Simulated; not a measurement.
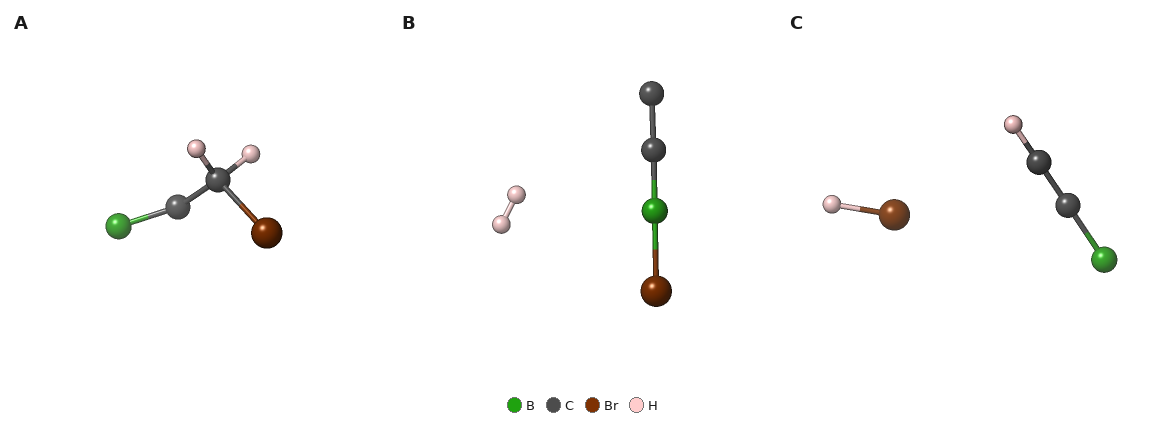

3 stationary structures of one formula. Geometries: PBE0-D4/def2-TZVP. Electronic energies: B3LYP-D4/def2-TZVPP, without zero-point energy. No frequency run is at hand to confirm each as a minimum.

Question: Which is lowest in energy, and by how much?

Answer: B is lowest (Cs); C lies 25.8 kcal/mol above it (Cs), A lies 58.7 kcal/mol above it (C1).

Time and hardware: 3 timed runs behind this (B3LYP-D4/def2-TZVPP; inputs of 6 atoms) needed 2 to 3.4 s of wall time each, on 2 threads of AMD EPYC 7B13. The hosts were shared with other jobs. The program was a development build.
